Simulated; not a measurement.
# From PBEsol to G0W0: PtSSe/PtSSe (1T bilayer), part 2 of 2

How far does one-shot GW move the PBEsol gap of PtSSe/PtSSe (1T bilayer)?

PBEsol, then G0W0 on it, plane waves, PAW. Known limits of the many-body steps: not at the basis limit; coarse mesh for a sheet; no spin polarisation; d states lean on the start; no spin-orbit coupling.

So far: The structure; Relaxation.

## (3) Bands along the symmetry lines

The cheap functional maps the bands first; the places of the edges decide which points the dearer methods must see.

This step: DFT, PBEsol, plane waves, PAW; PAW set soft_1.

The cell differs from the one that the last finished run ended in (c 43.500 → 40.100 Å).

Contents of input.yaml:

```yaml
crystal:
  lattice:
    - [3.5876961505, 0.0, 0.0]
    - [-1.7938480753, 3.1070360074, 0.0]
    - [0.0, 0.0, 40.1]
  atoms:
    - { symbol: Pt, position: [0.0, 0.0, 0.4282011685] }
    - { symbol: S, position: [0.3333333333, 0.6666666667, 0.4580853978] }
    - { symbol: Se, position: [0.6666666667, 0.3333333333, 0.3947773364] }
    - { symbol: Pt, position: [0.6666666667, 0.3333333333, 0.5752254939] }
    - { symbol: S, position: [0.0, 0.0, 0.6052226636] }
    - { symbol: Se, position: [0.3333333333, 0.6666666667, 0.5418687614] }
  periodic: [true, true, false]
kpoints:
  mp_grid: { grid: [6, 6, 1] }
  band_path:
    path:
      - [0, 0, 0]
      - [0.5, 0, 0]
      - [0.3333333333333, 0.3333333333333, 0]
      - [0, 0, 0]
    npoints: 10
hamiltonian:
  xc: pbesol
  pseudopotentials: { kind: paw, paw: { folder: soft_1 }, xc_functional: pbe }
scf:
  occupations: { method: fermi_dirac, width: 0.02 }
  n_extra_bands: 6
output:
  eigenvalues: true
  forces: true
  stress: true
  write_density: true
  write_potential: true
  elf: true
  volumetric_format: npy
```

The run is started by

```sh
$ dft run input.yaml --threads 8 --pin off --max-ram 17510MiB --backend cpu --events-out ev --progress --plain --runs-dir out
```

Numbers of over 12 decimals in the logs are rounded to 6 here.

Log:

```text
[...]
Crystal: 6 atoms, lattice volume = 446.999 Å³
Basis set: ecut = 420 eV, 8577 PW (Γ), exchange–correlation on 48×48×540 points (8 copies of the dense FFT grid, shifted against one another)
Bands: 46, of which v1, the nominal top of the filled ones, is band 40 counted from 1 (39 counted from 0)
Symmetry: 6 space group operations
[...]
k-points: 7 of 36 (time reversal used)
[...]
SCF iter   1: F=—  HF=-37393.384103 eV  |F-HF|=—  |Δ(HF+E_count)|=         —  Δρ=4.62e-2  dr2=1.12e1  ethr=3.10e-3  ⟨swp⟩=16.9  Hψ=2193  notcnv=0
[...]
SCF iter  13: F=-37391.161069 eV  HF=-37391.161069 eV  |F-HF|=2.17e-8  |Δ(HF+E_count)|=   7.86e-8  Δρ=1.91e-6  dr2=2.70e-8  ethr=1.25e-10  ⟨swp⟩=29.3  Hψ=3549  notcnv=0
SCF 1 converged in 13 iterations: F = -37391.161069 eV  dr2 = 2.70e-8
[...]
NSCF: frozen V_eff on 31 k-points
WARN: The input density's exchange-correlation potential varies sharply where the density is thin. Do not read a vacuum level from v_tot or v_xc, or from such a field of the output density. On a cell that repeats whose density bears no net charge and no dipole along the vacuum's axis use v_es (v_loc + v_h of the components); under efield.dipole_correction with no amplitude use v_es + v_field, which holds any external [...]
SCF converged after 13 iterations
Free energy (F): -37391.161069 eV
[...]
Internal energy: -37391.161069 eV  (E = F + TS)
E sigma→0 (E₀):  -37391.161069 eV
Fermi energy:    -5.083582 eV
[...]
--- Forces (eV/Å), atoms counted from 1 ---
  atom   1  Pt     0.00000000    -0.00000000    -0.07651058
  atom   2  S      0.00000000     0.00000000    -0.03888529
  atom   3  Se    -0.00000000     0.00000000    -0.06931483
  atom   4  Pt    -0.00000000    -0.00000000     0.07748674
  atom   5  S     -0.00000000     0.00000000     0.05543770
  atom   6  Se    -0.00000000     0.00000000     0.05174518
  max |Σ_I F_I| component: 4.11e-5 eV/Å
--- 2D stress c σ (N/m, compression-positive) ---
        2.484480       0.000000       0.000000
        0.000000       2.484480       0.000000
        0.000000       0.000000       0.000000
  P = ½ c Tr σ = 2.4845 N/m
--- Band table (eV; the first three rows and the last of 7) ---
  k-point 0: bands = [... 36 lower, -6.4058, -6.0312, -5.8300, -5.8300, -3.0797, -3.0797, -2.4992 (-2.4992°), -2.4992 (-2.4992°), ... 2 higher]
  k-point 1: bands = [... 36 lower, -6.4101, -5.8354, -5.7226, -5.5916, -4.4479, -3.8327, -3.4477, -2.8663, ... 2 higher]
  k-point 2: bands = [... 36 lower, -7.1587, -6.7711, -6.5860, -6.1779, -4.3402, -3.5714, -3.5066, -2.9198, ... 2 higher]
  k-point 6: bands = [... 36 lower, -7.3164, -7.1925, -6.5850, -6.4702, -4.5996, -4.0872, -4.0431, -3.4292, ... 2 higher]
  ° read free of the cell's end (the report's vacuum.weakly_bound_levels)
```

Run time: 8 s. Hardware: 8 threads of Arm Neoverse V1, shared host; peak memory 1.4 GiB; 61 s of CPU time.

Numbers from this step:

- filled bands: 40
- gap: 0.8285 eV
- valence top at: k = (0.100, 0.100, 0.000)
- conduction bottom at: k = (0.250, 0.000, 0.000)
- least direct gap: 0.9606 eV
- cell height: 40.1 Å
- thickness between outer atoms: 8.439 Å
- ionisation potential (top face): 6.197 eV
- electron affinity (top face): 5.369 eV

The gap is indirect, with the least direct gap 0.13 eV higher.

The electronic bands at the labelled points (eV, zero at the top of the highest nominally filled band):

```tsv
point	band 37	band 38	band 39	band 40	band 41	band 42	band 43	band 44
Γ	-0.84	-0.47	-0.27	-0.27	2.48	2.48	3.06	3.06
M	-2.27	-2.11	-1.95	-1.54	1.95	2.19	2.60	2.78
K	-1.76	-1.63	-1.02	-0.91	0.96	1.47	1.52	2.13
Γ	-0.84	-0.47	-0.27	-0.27	2.48	2.48	3.06	3.06
```

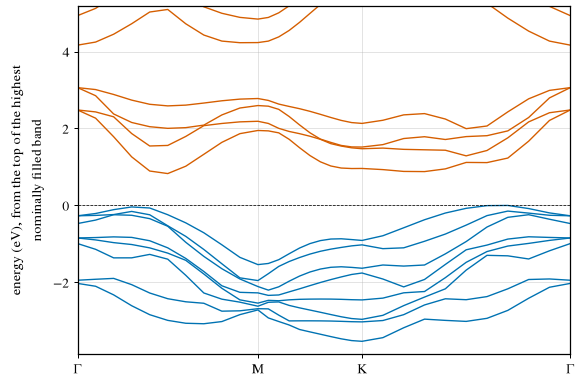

Electronic bands along the path; lines of filled and empty bands in two colours.

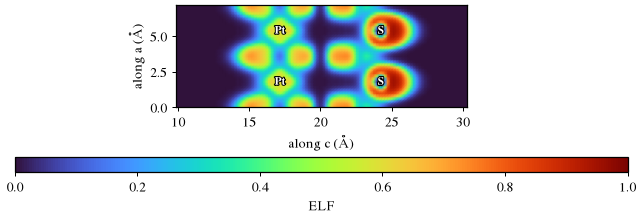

ELF in the ca plane at fractional y = 0.000, with atoms of Pt and S within 0.2 Å of it. It is the smooth field of the valence electrons, not physical close to the nuclei. The map starts off the cell's origin, so that atoms lie inside it. The far vacuum is left out of the map.

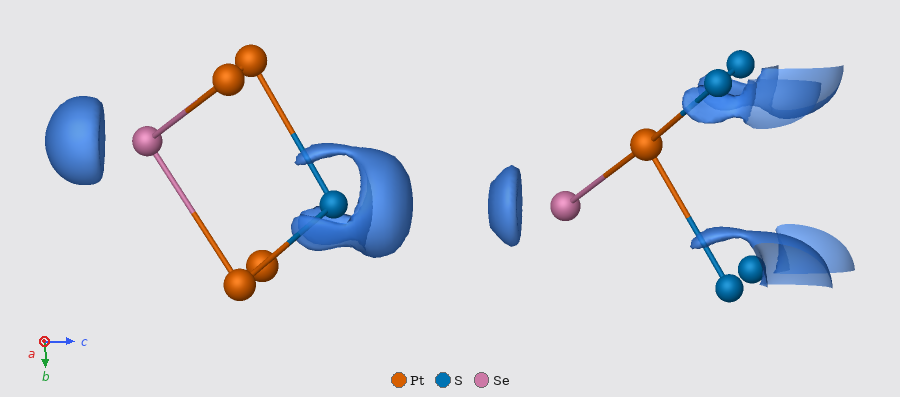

Surface of ELF = 0.85. Bonds to atoms that aren't drawn are left out.

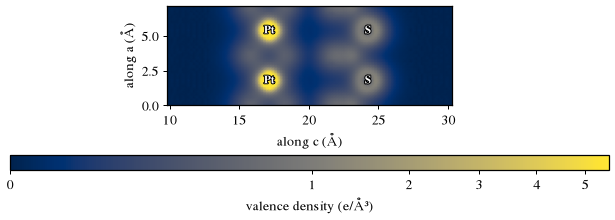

Valence density in the ca plane at fractional y = 0.000, with atoms of Pt and S within 0.2 Å of it. It is the smooth field of the valence electrons, not physical close to the nuclei. The map starts off the cell's origin, so that atoms lie inside it. The colour scale is stretched toward low values. The far vacuum is left out of the map.

## (4) The quasiparticle correction

Now the one-shot GW correction: screening in the RPA, then the self-energy of the levels asked for. This step takes PAW set soft_1 files.

This step: G0W0 on PBEsol, plane waves, PAW; PAW set soft_1.

input.yaml, the sections that differ from step 3:

```yaml
kpoints:
  mp_grid: { grid: [6, 6, 1] }
scf:
  occupations: { method: fixed }
  convergence: { dr2_threshold: 1.0e-10 }
gw:
  n_empty_bands: 659
  ecut_chi: 75.0
  qp_bands: [v2, c2]
  qp_kpoints: band_edges
  screening: { model: contour_deformation }
# crystal, hamiltonian: as in step 3
# output: removed
```

Log:

```text
[...]
Crystal: 6 atoms, lattice volume = 446.999 Å³
Basis set: ecut = 420 eV, 8577 PW (Γ)
Bands: 48, of which v1, the nominal top of the filled ones, is band 40 counted from 1 (39 counted from 0)
Symmetry: 6 space group operations
[...]
k-points: 7 of 36 (time reversal used)
[...]
SCF iter   1: F=—  HF=-37393.376536 eV  |F-HF|=—  |Δ(HF+E_count)|=         —  Δρ=4.60e-2  dr2=1.11e1  ethr=3.10e-3  ⟨swp⟩=7.1  Hψ=1446  notcnv=0  defer=38
[...]
SCF iter  17: F=-37391.161218 eV  HF=-37391.161218 eV  |F-HF|=2.18e-10  |Δ(HF+E_count)|=  1.31e-10  Δρ=6.82e-8  dr2=3.89e-11  ethr=1.00e-12  ⟨swp⟩=23.0  Hψ=2104  notcnv=0
SCF 1 converged in 17 iterations: F = -37391.161218 eV  dr2 = 3.89e-11
[...]
G₀W₀ screening: q 1/7
[... further progress lines ...]
SCF converged after 17 iterations
Free energy (F): -37391.161218 eV
[...]
Internal energy: -37391.161218 eV  (E = F + TS)
E sigma→0 (E₀):  -37391.161218 eV
Fermi energy:    -5.591441 eV
[...]
--- Band table (eV; the first three rows and the last of 7) ---
  k-point 0: bands = [... 36 lower, -6.4057, -6.0310, -5.8298, -5.8298, -3.0796, -3.0796, -2.4990 (-2.4990°), -2.4990 (-2.4990°), ... 4 higher]
  k-point 1: bands = [... 36 lower, -6.4100, -5.8353, -5.7224, -5.5914, -4.4478, -3.8326, -3.4476, -2.8661, ... 4 higher]
  k-point 2: bands = [... 36 lower, -7.1586, -6.7710, -6.5858, -6.1777, -4.3401, -3.5712, -3.5065, -2.9196, ... 4 higher]
  k-point 6: bands = [... 36 lower, -7.3163, -7.1924, -6.5848, -6.4700, -4.5995, -4.0871, -4.0429, -3.4290, ... 4 higher]
  ° read free of the cell's end (the report's vacuum.weakly_bound_levels)
--- G₀W₀: contour deformation, 7 samples at zero and on the imaginary axis and 1 off it, 36 q-points, 659 empty bands' worth ---
  eigenvalues of the whole cell's RPA ε∞ on this k-mesh (on a slab, of 1 + 4πα/V) = 1.2389, 5.6942, 5.6942; static W/v taken at q = 0 is 0.348820
  gw.qp_kpoints: band_edges: 6 of 7 stored k-points solved, in 1 pass; an edge of the gap read off the rows below is read off those points alone
    valence top: of the k-points left out ik 3 came nearest to being solved in a further pass, in band 40 (counted from 1, as in the quasiparticle table): it holds the edge there only if its correction is more favourable than any solved in that band by at least 1.507 eV; those differ by 0.036 eV
    conduction bottom: of the k-points left out ik 3 came nearest to being solved in a further pass, in band 41 (counted from 1, as in the quasiparticle table): it holds the edge there only if its correction is more favourable than any solved in that band by at least 0.966 eV; those differ by 0.041 eV
    ik  band        ε_KS         Σx   Σc(E_QP)       V_xc       Z   E_QP_lin       E_QP  E_QP is
     0    39     -5.8298   -18.1273     1.4921   -16.4515  0.7113    -6.0148    -6.0135  root
     0    40     -5.8298   -18.1273     1.4921   -16.4515  0.7113    -6.0148    -6.0135  root
     0    41     -3.0796   -16.9036    -3.2593   -20.7216  0.6829    -2.5011    -2.5209  root
     0    42     -3.0796   -16.9036    -3.2593   -20.7216  0.6829    -2.5011    -2.5209  root
     1    39     -5.7224   -21.7161     2.4428   -19.0529  0.7033    -5.9449    -5.9428  root
     1    40     -5.5914   -19.0849     1.6149   -17.2925  0.7127    -5.7701    -5.7689  root
     1    41     -4.4478   -16.1701    -2.7201   -19.4078  0.7233    -3.9176    -3.9302  root
     1    42     -3.8326   -16.2078    -2.8254   -19.5711  0.7200    -3.2800    -3.2946  root
     2    39     -6.5858   -22.0985     2.6176   -19.2793  0.6999    -6.7900    -6.7875  root
     2    40     -6.1777   -21.4222     2.4442   -18.7731  0.6985    -6.3847    -6.3826  root
     2    41     -4.3401   -16.6654    -2.8394   -20.0266  0.7189    -3.8050    -3.8182  root
     2    42     -3.5712   -16.5475    -3.0103   -20.0892  0.7042    -3.0266    -3.0397  root
     4    39     -6.0718   -22.4639     2.5205   -19.7584  0.7044    -6.2584    -6.2569  root
     4    40     -5.6356   -20.1754     1.9500   -18.0295  0.7099    -5.8331    -5.8315  root
     4    41     -4.4430   -15.2727    -2.9444   -18.7386  0.7202    -3.9081    -3.9215  root
     4    42     -4.2720   -16.2761    -2.9711   -19.7863  0.7182    -3.7180    -3.7329  root
     5    39     -6.7566   -22.8137     2.7970   -19.8191  0.6958    -6.9564    -6.9541  root
     5    40     -6.2399   -22.9503     2.7761   -19.9683  0.6994    -6.4479    -6.4457  root
     5    41     -4.3927   -15.8596    -2.9441   -19.3238  0.7167    -3.8588    -3.8727  root
     5    42     -3.8639   -16.1865    -3.0941   -19.8236  0.7115    -3.3047    -3.3208  root
     6    39     -6.5848   -25.1351     3.1817   -21.7793  0.7004    -6.7601    -6.7588  root
     6    40     -6.4700   -25.4766     3.5271   -21.7364  0.6871    -6.6857    -6.6830  root
     6    41     -4.5995   -16.1302    -3.0118   -19.6804  0.7162    -4.0467    -4.0610  root
     6    42     -4.0871   -15.9336    -3.2686   -19.7597  0.7113    -3.5107    -3.5296  root
```

It took 12 min on 8 threads; peak memory 16 GiB.

Numbers from this step:

| Quantity | Value |
| --- | --- |
| bands summed | 699 |
| plane waves in the screening matrix | 711 |
| q-points in the mesh | 36 |
| G0W0 gap on the mesh | 1.708 eV |
| k of the valence top | 0, 0.1667, 0 |
| k of the conduction bottom | 0.3333, 0.3333, 0 |
| starting gap on the mesh | 0.9920 eV |
| Z at the valence top | 0.7127 |
| Z at the conduction bottom | 0.7162 |
| least direct G0W0 gap on the computed points | 1.839 eV |

The gap on the mesh goes from 0.99 eV to 1.71 eV, a correction of +0.72 eV. Between the two edge states, bare exchange in place of the xc potential would open the gap by 5.34 eV, and correlation takes back 4.63 eV. The start differs from the 0.83 eV found before because this mesh misses an edge.

Limits: finite bands, cutoff and mesh; coarse mesh for a sheet; no spin polarisation; d states lean on the start; no spin-orbit coupling. v1 is the top filled band, c1 the lowest empty one. Levels before and after the correction, in eV, zero at the valence-band top of each column:

```tsv
	conduction bottom	valence top
Kohn-Sham	0.99	0.00
G0W0	1.71	0.00
```

```tsv
	level	occupation	energy (eV)
Kohn-Sham	(0 0.167 0) v2	2	-0.131
Kohn-Sham	(0 0.167 0) v1	2	0.000
Kohn-Sham	(0 0.167 0) c1	0	1.144
Kohn-Sham	(0 0.167 0) c2	0	1.759
Kohn-Sham	(0.333 0.333 0) v2	2	-0.993
Kohn-Sham	(0.333 0.333 0) v1	2	-0.879
Kohn-Sham	(0.333 0.333 0) c1	0	0.992
Kohn-Sham	(0.333 0.333 0) c2	0	1.504
G0W0	(0 0.167 0) v2	2	-0.174
G0W0	(0 0.167 0) v1	2	0.000
G0W0	(0 0.167 0) c1	0	1.839
G0W0	(0 0.167 0) c2	0	2.474
G0W0	(0.333 0.333 0) v2	2	-0.990
G0W0	(0.333 0.333 0) v1	2	-0.914
G0W0	(0.333 0.333 0) c1	0	1.708
G0W0	(0.333 0.333 0) c2	0	2.239
```

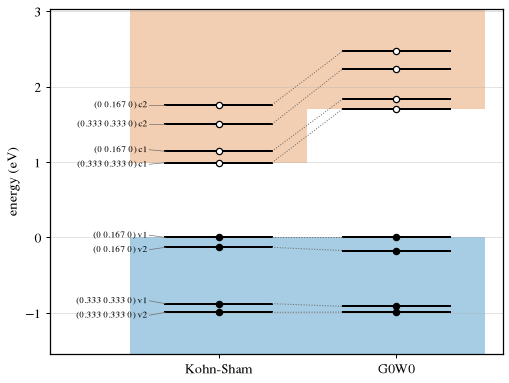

Levels before and after the correction. Shaded: valence and conduction bands. Filled marks are occupied levels, open marks empty ones.

The parts of the quasiparticle energy at the two band edges (eV; QP = start + Σx + Σc − Vxc):

```tsv
run	edge	start	Σx	Σc	Vxc	Z	QP
G0W0	valence top	-5.59	-19.08	1.61	-17.29	0.71	-5.77
G0W0	conduction bottom	-4.60	-16.13	-3.01	-19.68	0.72	-4.06
```

## (5) Spin-orbit coupling

The many-body steps leave out spin-orbit coupling, so its effect is taken from a two-component run, with twice the bands.

This step: DFT, PBEsol with spin-orbit coupling, plane waves, PAW; PAW set soft_1.

input.yaml, as its differences from that of step 4:

```diff
@@ -15,13 +15,23 @@
   mp_grid: { grid: [6, 6, 1] }
+  band_path:
+    path:
+      - [0.0, 0.0, 0.0]
+      - [0.5, 0.0, 0.0]
+      - [0.3333333333, 0.3333333333, 0.0]
+      - [0.1, 0.1, 0.0]
+      - [0.25, 0.0, 0.0]
+      - [0.2, 0.0, 0.0]
+    npoints: 1
 hamiltonian:
   xc: pbesol
-  pseudopotentials: { kind: paw, paw: { folder: soft_1 }, xc_functional: pbe }
+  pseudopotentials: { kind: paw_fr, paw: { folder: soft_1 }, xc_functional: pbe }
 scf:
-  occupations: { method: fixed }
-  convergence: { dr2_threshold: 1.0e-10 }
-gw:
-  n_empty_bands: 659
-  ecut_chi: 75.0
-  qp_bands: [v2, c2]
-  qp_kpoints: band_edges
-  screening: { model: contour_deformation }
+  occupations: { method: fermi_dirac, width: 0.02 }
+  n_extra_bands: 12
+magnetization:
+  noncollinear: true
+  spin_orbit: true
+output:
+  eigenvalues: true
+  forces: true
+  stress: true
```

Log:

```text
[...]
non-collinear run that drives no moment, with spin-orbit: no starting moment large enough to seed its density (crystal.atoms[].spin), no starting occupations that ask for one, no magnetisation constraint and no magnetic field, so the semilocal B_xc is pinned to zero
Crystal: 6 atoms, lattice volume = 446.999 Å³
Basis set: ecut = 420 eV, 8577 PW (Γ), exchange–correlation on 48×48×540 points (8 copies of the dense FFT grid, shifted against one another)
Bands: 92, of which v1, the nominal top of the filled ones, is band 80 counted from 1 (79 counted from 0)
Symmetry: 6 space group operations + 6 with time reversal
[...]
k-points: 7 of 36 (time reversal used)
Projection manifold: j_resolved (fully-relativistic pseudo-atomic orbitals)
[...]
SCF iter   1: F=—  HF=-37461.959943 eV  |F-HF|=—  |Δ(HF+E_count)|=         —  Δρ=4.78e-2  dr2=1.24e1  dr2_m=0.00e0 (ungated)  ethr=3.10e-3  |M|=0.00e0 ∫|m|=0.00e0 μB  |m|>n=0.0e0 m-floor=0.0e0 τ_xc=0.0e0  β_m=0.30  ⟨swp⟩=19.1  Hψ=4737  notcnv=0
[...]
spin=Noncollinear: Resta preconditioning applied to the charge; magnetization (m_x, m_y, m_z) channels mix plain (no charge-response kernel on spin).
SCF iter   2: F=—  HF=-37459.622926 eV  |F-HF|=—  |Δ(HF+E_count)|=    2.34e0  Δρ=1.72e-2  dr2=5.46e-1  dr2_m=0.00e0 (ungated)  ethr=3.10e-3  |M|=0.00e0 ∫|m|=0.00e0 μB  |m|>n=0.0e0 m-floor=0.0e0 τ_xc=0.0e0  β_m=0.32  ⟨swp⟩=4.1  Hψ=1653  notcnv=0  defer=28
[...]
SCF iter  13: F=-37459.493527 eV  HF=-37459.493527 eV  |F-HF|=5.47e-8  |Δ(HF+E_count)|=   1.95e-8  Δρ=3.44e-6  dr2=8.96e-8  dr2_m=0.00e0 (ungated)  ethr=1.25e-10  |M|=0.00e0 ∫|m|=0.00e0 μB  |m|>n=0.0e0 m-floor=0.0e0 τ_xc=0.0e0  ⟨swp⟩=20.1  Hψ=4272  notcnv=0
SCF 1 converged in 13 iterations: F = -37459.493527 eV  dr2 = 8.96e-8
[...]
SCF converged after 13 iterations
Magnetization: |M| = 0.0000 μB,  M = (+0.0000, +0.0000, +0.0000) μB
Absolute magnetization: 0.0000 μB (∫|m|)
  site 0: m = (+0.0000, +0.0000, +0.0000) μB, |m| = 0.0000 μB  (R = 0.99 Å)
  site 1: m = (+0.0000, +0.0000, +0.0000) μB, |m| = 0.0000 μB  (R = 0.99 Å)
  site 2: m = (+0.0000, +0.0000, +0.0000) μB, |m| = 0.0000 μB  (R = 1.02 Å)
  site 3: m = (+0.0000, +0.0000, +0.0000) μB, |m| = 0.0000 μB  (R = 0.99 Å)
  site 4: m = (+0.0000, +0.0000, +0.0000) μB, |m| = 0.0000 μB  (R = 0.99 Å)
  site 5: m = (+0.0000, +0.0000, +0.0000) μB, |m| = 0.0000 μB  (R = 1.02 Å)
Free energy (F): -37459.493527 eV
[...]
Internal energy: -37459.493527 eV  (E = F + TS)
E sigma→0 (E₀):  -37459.493527 eV
Fermi energy:    -5.038811 eV
[...]
--- Forces (eV/Å), atoms counted from 1 ---
  atom   1  Pt     0.00000000    -0.00000000    -0.07388242
  atom   2  S     -0.00000000     0.00000000    -0.02522479
  atom   3  Se    -0.00000000     0.00000000    -0.08983977
  atom   4  Pt    -0.00000000     0.00000000     0.08612729
  atom   5  S     -0.00000000     0.00000000     0.07093577
  atom   6  Se     0.00000000     0.00000000     0.03177462
  max |Σ_I F_I| component: 1.09e-4 eV/Å
--- 2D stress c σ (N/m, compression-positive) ---
        2.509262       0.000000       0.000000
        0.000000       2.509262       0.000000
        0.000000       0.000000       0.000000
  P = ½ c Tr σ = 2.5093 N/m
--- Band table (eV; the first three rows and the last of 7) ---
  k-point 0: bands = [... 76 lower, -5.9073, -5.9073, -5.6870, -5.6870, -3.1450, -3.1450, -3.0063, -3.0063, ... 8 higher]
  k-point 1: bands = [... 76 lower, -5.6631, -5.6080, -5.5793, -5.5176, -4.4551, -4.4113, -3.8422, -3.8111, ... 8 higher]
  k-point 2: bands = [... 76 lower, -6.5654, -6.5340, -6.1432, -6.0449, -4.3380, -4.2903, -3.5743, -3.5729, ... 8 higher]
  k-point 6: bands = [... 76 lower, -6.6163, -6.5355, -6.5248, -6.3531, -4.5816, -4.5744, -4.1185, -4.0283, ... 8 higher]
  ° read free of the cell's end (the report's vacuum.weakly_bound_levels)
```

Elapsed: 34 s, on 8 threads; peak memory 4 GiB.

Numbers from this step:

* gap: 0.7501 eV
* valence top at: k = (0.100, 0.100, 0.000)
* conduction bottom at: k = (0.250, 0.000, 0.000)
* least direct gap: 0.8470 eV
* cell height: 40.1 Å
* thickness between outer atoms: 8.439 Å
* ionisation potential (top face): 6.132 eV
* electron affinity (top face): 5.382 eV

The gap stands −0.08 eV against PBEsol.

With spin-orbit coupling the PBEsol gap goes from 0.829 eV to 0.750 eV, a change of −0.078 eV, read at the same corners and edge points and on the mesh. Added to the G0W0 gap, 1.708 eV, it gives 1.629 eV.

## (6) Summary of results

```
PBEsol gap                 : 0.83 eV, indirect
G0W0 gap on the mesh       : 1.71 eV, from k = (0.000, 0.167, 0.000) to k = (0.333, 0.333, 0.000)
with the spin-orbit change : 1.63 eV
GW settings                : 6×6×1 mesh, 659 empty bands, screening to 75 eV, PAW set soft_1 files
known limits               : not at the basis limit; coarse mesh for a sheet; no spin polarisation; d states lean on the start
```

**Reading.** The starting gap on the GW mesh lies 0.16 eV above that of the first step, which used other files or more points, so the gap over the zone is lower by roughly that much. The correction moves the gap on the mesh from 0.99 eV to 1.71 eV (+0.72 eV): the valence edge shifts by −0.18 eV and the conduction edge by +0.54 eV on the run's own scale; in a sheet such absolute shifts are far from their band limit. Z is 0.71 and 0.72 at the edges, as usual for well-defined quasiparticles. The GW step took 12 min, about 88 times the 8 s of the PBEsol step. The run is at finite bands, cutoff and mesh; with a second rung (306 bands and 41 eV gave 1.64 eV, 699 bands and 75 eV 1.71 eV), a line in one over the bands estimates the limit at 1.76 eV on this mesh. The mesh in the plane is coarse for a sheet; gap and any exciton binding can still move on denser ones. The runs have no spin polarisation. For a closed low-spin shell that is the natural state; where a d or f shell is open it is a constraint, and the gap is then not the crystal's own. With d states at the gap, one-shot GW leans hard on its start.

[Paths, hosts, dates, memory and timing lines, banners, echoed tables and standing remarks are left out of the program output.]

[Logs are printed without paths, hosts, clocks, repeated set-up lines and the standing remarks that a program may print on its own settings, such as how far it seeks lower states.]

[Runs of the session that timed out or met a known fault of the program may be left out.]

[Cells called generated may have been cut or substituted from an entry of the Crystallography Open Database or the Materials Project.]

[Hosts, paths, dates, database ids (printed as entryN), source tags and the programs' standing remarks are cut or masked in the printed files.]
